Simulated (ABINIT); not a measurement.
## A GW chain in ABINIT: AlGaP2 (zincblende [001] superlattice) (P-4m2)

How does a plane-wave GW calculation on AlGaP2 (zincblende [001] superlattice) (P-4m2) run from the first input to the gap?

Method: LDA and many-body steps on it, plane waves, in ABINIT 10.8.3.

The structure was built from a prototype and need not be the compound's stable phase.

## (1) Set-up

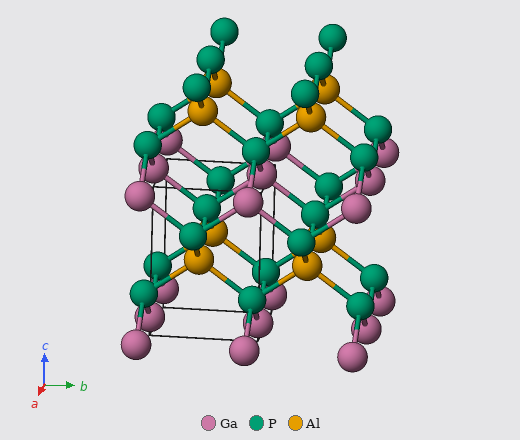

Start, viewed slightly off an axis; gallium pink, phosphorus teal, aluminium orange. 2×2×2 cells are drawn. Some periodic images of atoms are drawn too.

The structure was relaxed with LDA. The structure type comes from a generator and need not be one that this composition takes. The runs that relaxed it are not among those shown.

## (2) Ground state

This step: ABINIT 10.8.3; DFT, LDA, plane waves, norm-conserving pseudopotentials.

The ground-state density comes first.

File run.abi:

```
acell 3*1.0 Angstrom
rprim 
  3.831797478269 -0.000000000000 -0.000000000000
  -0.000000000000 3.831797478269 0.000000000000
  -0.000000000000 0.000000000000 5.404841216857
ntypat 3
znucl 31 15 13
natom 4
typat 1 2 3 2
xred 
  0.000000000000 0.000000000000 0.125000000000
  0.500000000000 0.000000000000 0.374249172141
  0.500000000000 0.500000000000 0.625000000000
  0.000000000000 0.500000000000 0.875750827859
pp_dirpath "pseudos"
pseudos "Ga.upf, P.upf, Al.upf"
ecut 45
ngkpt 6 6 4
nshiftk 1
shiftk 0 0 0
kptopt 1
chksymbreak 0
nband 23
occopt 1
tolvrs 1e-10
nstep 60
prtwf 0
optforces 0
optstress 0
indata_prefix "in"
outdata_prefix "out"
tmpdata_prefix "tmp"
```

Command:

```
$ OMP_NUM_THREADS=1 mpirun -n 4 abinit run.abi > log
```

Numbers of over 12 decimals in the logs are rounded to 6 here.

What it wrote:

```text
.Version 10.8.3 of ABINIT. v10.8.2 released Aug 2026.

 Symmetries : space group P-4 m 2 (#115); Bravais tP (primitive tetrag.)
================================================================================
 Values of the parameters that define the memory need of the present run
     intxc =       0    ionmov =       0      iscf =       7    lmnmax =       6
     lnmax =       6     mgfft =      64  mpssoang =       3    mqgrid =    3085
     natom =       4  nloc_mem =       1    nspden =       1   nspinor =       1
    nsppol =       1      nsym =       8    n1xccc =    2501    ntypat =       3
    occopt =       1   xclevel =       1
-    mband =          23        mffmem =           1         mkmem =           8
       mpw =        7752          nfft =      129600          nkpt =          30
================================================================================
  Rough estimation (10% accuracy) of disk space for files :
================================================================================

--------------------------------------------------------------------------------
------------- Echo of variables that govern the present computation ------------
--------------------------------------------------------------------------------
 -outvars: echo values of preprocessed input variables --------
            acell      1.8897261259E+00  1.8897261259E+00  1.8897261259E+00 Bohr

      chksymbreak           0
             ecut      4.50000000E+01 Hartree
-          fftalg         312

              ixc       -1012
              kpt      0.00000000E+00  0.00000000E+00  0.00000000E+00
                       1.66666667E-01  0.00000000E+00  0.00000000E+00
                       3.33333333E-01  0.00000000E+00  0.00000000E+00
                       5.00000000E-01  0.00000000E+00  0.00000000E+00
                       1.66666667E-01  1.66666667E-01  0.00000000E+00
                       3.33333333E-01  1.66666667E-01  0.00000000E+00
                       5.00000000E-01  1.66666667E-01  0.00000000E+00
                       3.33333333E-01  3.33333333E-01  0.00000000E+00
                       5.00000000E-01  3.33333333E-01  0.00000000E+00
   [... 19 further rows ...]
                       5.00000000E-01  3.33333333E-01  5.00000000E-01
                       5.00000000E-01  5.00000000E-01  5.00000000E-01
         kptrlatt        6    0    0      0    6    0      0    0    4
          kptrlen      4.08546786E+01
P           mkmem           8
            natom           4
            nband          23
            ngfft          45      45      64
             nkpt          30
            nstep          60
             nsym           8
           ntypat           3
              occ      2.000000  2.000000  2.000000  2.000000  2.000000  2.000000
                       2.000000  2.000000  2.000000  2.000000  2.000000  2.000000
                       2.000000  2.000000  2.000000  2.000000  2.000000  0.000000
                       0.000000  0.000000  0.000000  0.000000  0.000000
        optforces           0
        optstress           0
            prtwf           0
            rprim      3.8317974783E+00 -0.0000000000E+00 -0.0000000000E+00
[...]
spgroup         115

           tolvrs      1.00000000E-10

             xred      0.0000000000E+00  0.0000000000E+00  1.2500000000E-01
[...]
znucl       31.00000   15.00000   13.00000

================================================================================

 chkinp: Checking input parameters for consistency.

================================================================================
== DATASET  1 ==================================================================
-   mpi_nproc: 4, omp_nthreads: 1 (-1 if OMP is not activated)

--- !DatasetInfo
iteration_state: {dtset: 1, }
dimensions: {natom: 4, nkpt: 30, mband: 23, nsppol: 1, nspinor: 1, nspden: 1, mpw: 7752, }
cutoff_energies: {ecut:  45.0, pawecutdg:  -1.0, }
electrons: {nelect:   3.40000000E+01, charge:   0.00000000E+00, occopt:   1.00000000E+00, tsmear:   1.00000000E-02, }

 Real(R)+Recip(G) space primitive vectors, cartesian coordinates (Bohr,Bohr^-1):
 R(1)=  7.2410478  0.0000000  0.0000000  G(1)=  0.1381016  0.0000000  0.0000000
 R(2)=  0.0000000  7.2410478  0.0000000  G(2)=  0.0000000  0.1381016  0.0000000
 R(3)=  0.0000000  0.0000000 10.2136697  G(3)=  0.0000000  0.0000000  0.0979080
 Unit cell volume ucvol=  5.3553103E+02 bohr^3
 Angles (23,13,12)=  9.00000000E+01  9.00000000E+01  9.00000000E+01 degrees

 getcut: wavevector=  0.0000  0.0000  0.0000  ngfft=  45  45  64
         ecut(hartree)=     45.000   => boxcut(ratio)=   2.01224

--- Pseudopotential description ------------------------------------------------
- Ga Generated using ONCVPSP code by D. R. Hamann
- 31.00000  21.00000  180309                  znucl, zion, pspdat
12 -1012 2 -1 1858                            pspcod,pspxc,lmax,lloc,mmax
     nproj     2     2     2
  pspatm : epsatm=   21.89818218
         --- l  ekb(1:nproj) -->
[...]
pspatm: atomic psp has been read  and splines computed

- P Generated using ONCVPSP code by D. R. Hamann
- 15.00000   5.00000  180309                  znucl, zion, pspdat
12 -1012 2 -1 1298                            pspcod,pspxc,lmax,lloc,mmax
     nproj     2     2     2
  pspatm : epsatm=    7.03163270
         --- l  ekb(1:nproj) -->
[...]
pspatm: atomic psp has been read  and splines computed

- Al Generated using ONCVPSP code by D. R. Hamann
- 13.00000   3.00000  180309                  znucl, zion, pspdat
12 -1012 2 -1 1854                            pspcod,pspxc,lmax,lloc,mmax
     nproj     2     2     2
  pspatm : epsatm=    0.57439143
         --- l  ekb(1:nproj) -->
[...]
pspatm: atomic psp has been read  and splines computed

   1.24221853E+03                                ecore*ucvol(ha*bohr**3)
--------------------------------------------------------------------------------

_setup2: Arith. and geom. avg. npw (full set) are    7722.104    7722.090

================================================================================

--- !BeginCycle
iteration_state: {dtset: 1, }
solver: {iscf: 7, nstep: 60, nline: 4, wfoptalg: 0, }
tolerances: {tolvrs: 1.00E-10, }

     iter   Etot(hartree)      deltaE(h)  residm     vres2
 ETOT  1  -258.78908247754    -2.588E+02 5.424E-01 1.359E+04
 ETOT  2  -260.77758053325    -1.988E+00 1.142E-01 2.516E+04
 ETOT  3  -263.79463392155    -3.017E+00 1.348E-01 3.737E+03
 ETOT  4  -264.08922338369    -2.946E-01 1.543E-01 1.586E+03
 ETOT  5  -264.26762273874    -1.784E-01 1.473E-02 1.570E+02
 ETOT  6  -264.27393510950    -6.312E-03 6.998E-03 1.016E+02
 ETOT  7  -264.28568711688    -1.175E-02 4.636E-03 4.900E+00
 ETOT  8  -264.28618978378    -5.027E-04 6.158E-03 2.776E+00
 ETOT  9  -264.28662572254    -4.359E-04 7.121E-03 2.000E-02
 ETOT 10  -264.28662816165    -2.439E-06 2.177E-03 4.983E-05
 ETOT 11  -264.28662816808    -6.437E-09 1.399E-03 2.366E-06
 ETOT 12  -264.28662816881    -7.225E-10 3.885E-04 1.502E-07
 ETOT 13  -264.28662816881    -1.307E-12 4.734E-04 5.574E-10
 ETOT 14  -264.28662816880     6.935E-12 1.947E-04 3.106E-11

 At SCF step   14       vres2   =  3.11E-11 < tolvrs=  1.00E-10 =>converged.

--- !ResultsGS
iteration_state: {dtset: 1, }
comment   : Summary of ground state results
lattice_vectors:
- [  7.2410478,  -0.0000000,  -0.0000000, ]
- [ -0.0000000,   7.2410478,   0.0000000, ]
- [ -0.0000000,   0.0000000,  10.2136697, ]
lattice_lengths: [   7.24105,    7.24105,   10.21367, ]
lattice_angles: [ 90.000,  90.000,  90.000, ] # degrees, (23, 13, 12)
lattice_volume:   5.3553103E+02
convergence: {deltae:  6.935E-12, res2:  3.106E-11, residm:  1.947E-04, diffor:  0.000E+00, }
etotal    :  -2.64286628E+02
entropy   :   0.00000000E+00
fermie    :   1.76250413E-01
cartesian_stress_tensor: null
pressure_GPa: null
xred      :
- [  0.0000E+00,   0.0000E+00,   1.2500E-01, Ga]
- [  5.0000E-01,   0.0000E+00,   3.7425E-01,  P]
- [  5.0000E-01,   5.0000E-01,   6.2500E-01, Al]
- [  0.0000E+00,   5.0000E-01,   8.7575E-01,  P]
cartesian_forces: null
force_length_stats: {min: null, max: null, mean: null, }

 Integrated electronic density in atomic spheres:
 ------------------------------------------------
 Atom  Sphere_radius  Integrated_density
[...]
4        2.00000          2.83493452
================================================================================

 ----iterations are completed or convergence reached----

 Mean square residual over all n,k,spin=   72.903E-08; max=  19.467E-05
 reduced coordinates (array xred) for    4 atoms
       0.000000000000      0.000000000000      0.125000000000
       0.500000000000      0.000000000000      0.374249172141
       0.500000000000      0.500000000000      0.625000000000
       0.000000000000      0.500000000000      0.875750827859
 rms dE/dt=  0.0000E+00; max dE/dt=  0.0000E+00; dE/dt below (all hartree)
    1       0.000000000000      0.000000000000      0.000000000000
    2       0.000000000000      0.000000000000      0.000000000000
    3       0.000000000000      0.000000000000      0.000000000000
    4       0.000000000000      0.000000000000      0.000000000000

 cartesian coordinates (angstrom) at end:
    1      0.000000     0.000000     0.675605
    2      1.915899     0.000000     2.022757
    3      1.915899     1.915899     3.378026
    4      0.000000     1.915899     4.733294
 length scales=  1.889726125908  1.889726125908  1.889726125908 bohr
              =  1.000000000000  1.000000000000  1.000000000000 angstroms
 prteigrs : about to open file out_EIG
 Fermi (or HOMO) energy (hartree) =   0.17625   Average Vxc (hartree)=  -0.36014
 Eigenvalues (hartree) for nkpt=  30  k points:
 kpt#   1, nband= 23, wtk=  0.00694, kpt=  0.0000  0.0000  0.0000 (reduced coord)
  -5.06345   -3.26828   -3.26815   -3.26815   -0.35961   -0.35629   -0.35629   -0.35455
  -0.35329   -0.27142   -0.16851   -0.05046    0.08498    0.08498    0.17470    0.17625
   0.17625    0.23121    0.23978    0.27920    0.32856    0.32876    0.32876
 prteigrs : prtvol=0 or 1, do not print more k-points.

--- !EnergyTerms
iteration_state     : {dtset: 1, }
comment             : Components of total free energy in Hartree
kinetic             :  1.26011040417777E+02
hartree             :  1.34051532479266E+02
xc                  : -3.04953511264296E+01
Ewald energy        : -1.02963930506712E+02
psp_core            :  2.31960141755567E+00
local_psp           : -3.36535725085307E+02
non_local_psp       : -5.66737957649509E+01
total_energy        : -2.64286628168800E+02
total_energy_eV     : -7.19160551874919E+03
band_energy         : -3.33349209065284E+01

== END DATASET(S) ==============================================================
================================================================================

 -outvars: echo values of variables after computation  --------
           etotal     -2.6428662817E+02
            nband          23
             nkpt          30
          spgroup         115
 [... the other variables as echoed above ...]

 Calculation completed.
```

Elapsed: 65 s, on 4 MPI ranks of Arm Neoverse V2, shared host; peak memory 0.43 GiB; 4.3 min of CPU time.

Numbers from this step:

```yaml
total_energy: -7191.6055 eV
gap: 1.440 eV
k_of_the_valence_top: 0, 0, 0
k_of_the_conduction_bottom: 0.5, 0.5, 0
least_direct_gap: 1.496 eV
```

The gap is indirect, with the least direct gap 0.06 eV higher.

## (3) Empty states on the mesh, 4×4×4 mesh, 246 bands

The sums over transitions need many empty states on a uniform mesh; this step solves for them.

run.abi: that of step 2 with these lines changed.

```diff
@@ -17,3 +17,3 @@
 ecut 45
-ngkpt 6 6 4
+ngkpt 4 4 4
 nshiftk 1
@@ -22,9 +22,10 @@
 chksymbreak 0
-nband 23
-occopt 1
-tolvrs 1e-10
+iscf -2
+irdden 1
+istwfk *1
+nband 246
+nbdbuf 22
+tolwfr 1e-09
 nstep 60
-prtwf 0
-optforces 0
-optstress 0
+prtvol 0
 indata_prefix "in"
```

What it wrote:

```text
.Version 10.8.3 of ABINIT. v10.8.2 released Aug 2026.

 Symmetries : space group P-4 m 2 (#115); Bravais tP (primitive tetrag.)
[... echo of the input left out ...]
== DATASET  1 ==================================================================
-   mpi_nproc: 4, omp_nthreads: 1 (-1 if OMP is not activated)

--- !DatasetInfo
iteration_state: {dtset: 1, }
dimensions: {natom: 4, nkpt: 18, mband: 246, nsppol: 1, nspinor: 1, nspden: 1, mpw: 7774, }
cutoff_energies: {ecut:  45.0, pawecutdg:  -1.0, }
electrons: {nelect:   3.40000000E+01, charge:   0.00000000E+00, occopt:   1.00000000E+00, tsmear:   1.00000000E-02, }

 Real(R)+Recip(G) space primitive vectors, cartesian coordinates (Bohr,Bohr^-1):
 R(1)=  7.2410478  0.0000000  0.0000000  G(1)=  0.1381016  0.0000000  0.0000000
 R(2)=  0.0000000  7.2410478  0.0000000  G(2)=  0.0000000  0.1381016  0.0000000
 R(3)=  0.0000000  0.0000000 10.2136697  G(3)=  0.0000000  0.0000000  0.0979080
 Unit cell volume ucvol=  5.3553103E+02 bohr^3
 Angles (23,13,12)=  9.00000000E+01  9.00000000E+01  9.00000000E+01 degrees

 getcut: wavevector=  0.0000  0.0000  0.0000  ngfft=  45  45  64
         ecut(hartree)=     45.000   => boxcut(ratio)=   2.01224

--- Pseudopotential description ------------------------------------------------
- Ga Generated using ONCVPSP code by D. R. Hamann
- 31.00000  21.00000  180309                  znucl, zion, pspdat
12 -1012 2 -1 1858                            pspcod,pspxc,lmax,lloc,mmax
     nproj     2     2     2
  pspatm : epsatm=   21.89818218
         --- l  ekb(1:nproj) -->
             0    4.942386   -1.222782
             1   -5.724586   -1.365263
             2  -10.663097   -3.851155
 pspatm: atomic psp has been read  and splines computed

- P Generated using ONCVPSP code by D. R. Hamann
- 15.00000   5.00000  180309                  znucl, zion, pspdat
12 -1012 2 -1 1298                            pspcod,pspxc,lmax,lloc,mmax
     nproj     2     2     2
  pspatm : epsatm=    7.03163270
         --- l  ekb(1:nproj) -->
[...]
pspatm: atomic psp has been read  and splines computed

- Al Generated using ONCVPSP code by D. R. Hamann
- 13.00000   3.00000  180309                  znucl, zion, pspdat
12 -1012 2 -1 1854                            pspcod,pspxc,lmax,lloc,mmax
     nproj     2     2     2
  pspatm : epsatm=    0.57439143
         --- l  ekb(1:nproj) -->
[...]
pspatm: atomic psp has been read  and splines computed

--------------------------------------------------------------------------------

================================================================================
 prteigrs : about to open file out_EIG
 Non-SCF case, kpt    1 (  0.00000  0.00000  0.00000), residuals and eigenvalues=
  5.19E-10  1.84E-10  1.86E-10  1.32E-10  4.77E-10  4.09E-10  6.81E-10  4.11E-10
  5.00E-10  1.20E-10  2.26E-10  6.67E-10  1.11E-10  4.83E-10  2.35E-10  2.86E-10
  4.22E-10  1.64E-10  2.36E-10  2.23E-10  2.66E-10  1.90E-10  6.08E-10  2.35E-10
[...]
7.23E-06  2.71E-05  2.18E-04  7.16E-04  2.05E-04  6.60E-04
 -5.0635E+00 -3.2683E+00 -3.2682E+00 -3.2682E+00 -3.5961E-01 -3.5629E-01
 -3.5629E-01 -3.5455E-01 -3.5329E-01 -2.7142E-01 -1.6851E-01 -5.0459E-02
[...]
3.9948E+00  4.0088E+00  4.0913E+00  4.0932E+00  4.1056E+00  4.1124E+00
 prteigrs : prtvol=0 or 1, do not print more k-points.

--- !ResultsGS
iteration_state: {dtset: 1, }
comment   : Summary of ground state results
lattice_vectors:
- [  7.2410478,  -0.0000000,  -0.0000000, ]
- [ -0.0000000,   7.2410478,   0.0000000, ]
- [ -0.0000000,   0.0000000,  10.2136697, ]
lattice_lengths: [   7.24105,    7.24105,   10.21367, ]
lattice_angles: [ 90.000,  90.000,  90.000, ] # degrees, (23, 13, 12)
lattice_volume:   5.3553103E+02
convergence: {deltae:  0.000E+00, res2:  0.000E+00, residm:  9.995E-10, diffor:  0.000E+00, }
etotal    :  -2.64286628E+02
entropy   :   0.00000000E+00
fermie    :   1.76250413E-01
cartesian_stress_tensor: null
pressure_GPa: null
xred      :
- [  0.0000E+00,   0.0000E+00,   1.2500E-01, Ga]
- [  5.0000E-01,   0.0000E+00,   3.7425E-01,  P]
- [  5.0000E-01,   5.0000E-01,   6.2500E-01, Al]
- [  0.0000E+00,   5.0000E-01,   8.7575E-01,  P]
cartesian_forces: null
force_length_stats: {min: null, max: null, mean: null, }

 Integrated electronic density in atomic spheres:
 ------------------------------------------------
 Atom  Sphere_radius  Integrated_density
[...]
================================================================================

 ----iterations are completed or convergence reached----

 Mean square residual over all n,k,spin=   36.038E-11; max=  99.949E-11
 reduced coordinates (array xred) for    4 atoms
[...]
0.500000000000      0.500000000000      0.625000000000
       0.000000000000      0.500000000000      0.875750827859

 cartesian coordinates (angstrom) at end:
    1      0.000000     0.000000     0.675605
    2      1.915899     0.000000     2.022757
    3      1.915899     1.915899     3.378026
    4      0.000000     1.915899     4.733294
 length scales=  1.889726125908  1.889726125908  1.889726125908 bohr
              =  1.000000000000  1.000000000000  1.000000000000 angstroms
 prteigrs : about to open file out_EIG
 Eigenvalues (hartree) for nkpt=  18  k points:
 kpt#   1, nband=246, wtk=  0.01563, kpt=  0.0000  0.0000  0.0000 (reduced coord)
[...]
3.70216    3.71361    3.72243    3.74091    3.81993    3.86500    3.87418    3.88679
   3.88679    3.93675    3.93675    3.97964    3.98527    3.98857    3.99129    3.99130
   3.99478    4.00875    4.09133    4.09322    4.10564    4.11242
 prteigrs : prtvol=0 or 1, do not print more k-points.

== END DATASET(S) ==============================================================
================================================================================

 -outvars: echo values of variables after computation  --------
            nband         246
             nkpt          18
          spgroup         115
 [... the other variables as echoed above ...]

 Calculation completed.
```

The job ended after 6.7 min (4 MPI ranks; peak memory 0.91 GiB; 27 min of CPU time).

This step gave:

- gap: 1.440 eV
- k of the valence top: 0, 0, 0
- k of the conduction bottom: 0.5, 0.5, 0
- least direct gap: 1.496 eV
- k points computed: 18
- lowest point of the top converged band, above the valence top: 95.9449 eV

On this mesh the gap is 1.440 eV.

[end of part 1 of 2]

[Paths, hosts, dates, memory and timing lines, banners, echoed tables and standing remarks are left out of the program output.]

[Logs are printed without paths, hosts, clocks, repeated set-up lines and the standing remarks that a program may print on its own settings, such as how far it seeks lower states.]

[Runs of the session that timed out or met a known fault of the program may be left out.]

[Hosts, paths, dates, database ids (printed as entryN), source tags and the programs' standing remarks are cut or masked in the printed files.]

[G0W0 gaps are taken among the corrected bands and points alone; a level outside them can change the order at an edge.]

[Where the unnamed code stands beside ABINIT at settings called matched, ABINIT's density can come from a denser mesh and the files from another edition; pairs whose starting gaps differed by over 0.03 eV were left out, so agreement reads better than it is.]
